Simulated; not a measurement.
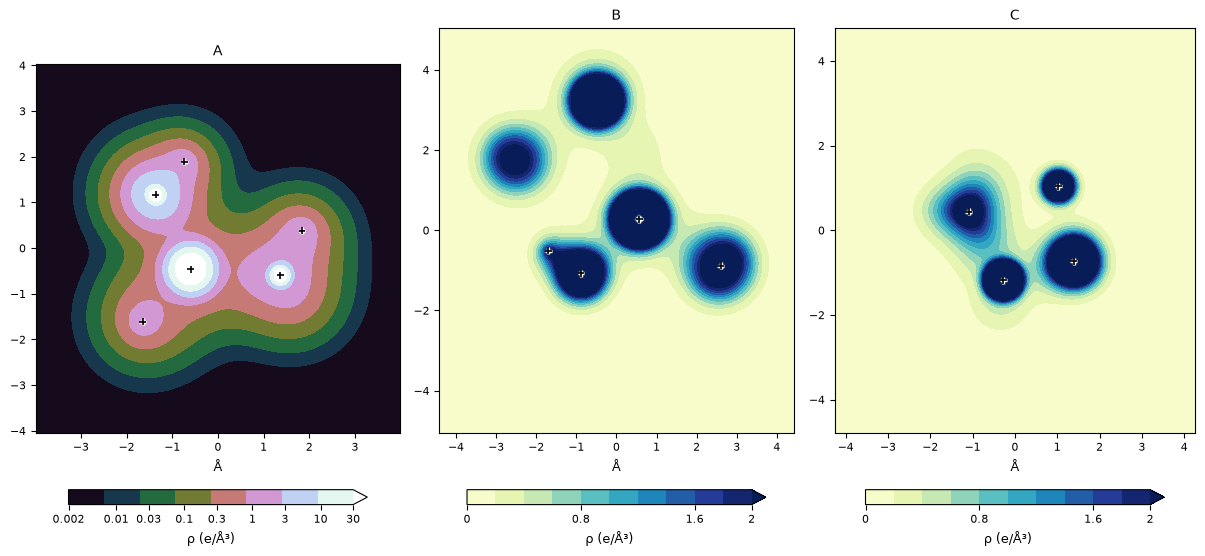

The electron density of 3 systems, each on a plane through atoms (crosses mark nuclei in the plane).

Theory: isolated molecule in a Gaussian basis; Kohn-Sham density functional theory, functional PBE0.

System 1: CH5BFLiSi, the plane of atoms C1, Li4 and Si5. Geometry: PBE0-D3(BJ)/def2-SVP.

```xyz
10

C    -2.4188   -1.1575    0.5316
B    -1.9254   -2.5162    0.8294
F    -0.1138    0.0327   -0.3795
Li   -0.2674   -1.1091    1.0172
Si   -1.7941   -0.0392   -0.7493
H    -3.3923   -0.8667    0.9505
H    -0.7735   -2.8450    0.4750
H    -2.4905   -3.3356    1.5203
H    -1.7526   -0.4637   -2.1785
H    -2.2755    1.3711   -0.6806
```

System 2: CH5GaO, the plane of atoms Ga2, O3 and H8. Geometry: PBE0-D4/def2-TZVP.

```yaml
atoms:
  - { symbol: C, position_ang: [-1.6978, -0.9383, 0.0192] }
  - { symbol: Ga, position_ang: [-0.5011, 0.1502, -1.0921] }
  - { symbol: O, position_ang: [0.9852, 0.8391, -0.3607] }
  - { symbol: H, position_ang: [-1.3367, -1.0263, 1.0448] }
  - { symbol: H, position_ang: [-2.6982, -0.4987, 0.0390] }
  - { symbol: H, position_ang: [-1.7942, -1.9420, -0.4026] }
  - { symbol: H, position_ang: [-0.6544, 0.5276, -2.5985] }
  - { symbol: H, position_ang: [1.1037, 0.6219, 0.5660] }
```

System 3: Cl2H2O3Sn2, the plane of atoms Sn6, O3 and H8. Geometry: PBE-D3(BJ)/def2-SVP; core potentials replace the inner electrons of Sn.

```yaml
atoms:
  - { symbol: Cl, position_ang: [-1.2081, -2.5207, 1.7154] }
  - { symbol: Cl, position_ang: [2.7284, 1.4515, 0.2660] }
  - { symbol: O, position_ang: [1.9609, -1.7526, 0.4808] }
  - { symbol: O, position_ang: [-0.5379, 0.6405, -0.0752] }
  - { symbol: O, position_ang: [0.6286, 0.5712, 2.4456] }
  - { symbol: Sn, position_ang: [0.2470, -0.8638, 0.9304] }
  - { symbol: Sn, position_ang: [0.4132, 2.2758, 0.8362] }
  - { symbol: H, position_ang: [2.5328, -0.9966, 0.1978] }
  - { symbol: H, position_ang: [1.5642, 0.5140, 2.7407] }
```

**Which map belongs to which system?**

Panel A is system 2, CH5GaO: the plane holds C, Ga, O and H. Ga–O (1.79 Å): ρ at the midpoint is about 0.9 e/Å³. Panel B is system 3, Cl2H2O3Sn2: the plane holds Cl, O, Sn and H. Sn–O (1.98 Å): the density is about 0.75 e/Å³ at the midpoint. Panel C is system 1, CH5BFLiSi: the plane holds C, F, Li and Si. Si–F (1.72 Å): ρ is about 0.86 e/Å³ halfway.

Time and hardware: 3 timed runs behind this (inputs of 8 to 10 atoms) took 7.5 to 26 s of wall time each, on 2 threads of Intel Xeon at 2.5 GHz (Skylake/Cascade Lake). Launch command: `dft run input.yaml --threads 2 --pin off --max-ram 4350MiB --events-out events.jsonl --progress --plain --runs-dir runs`. The hosts were shared, and the program was a development build.
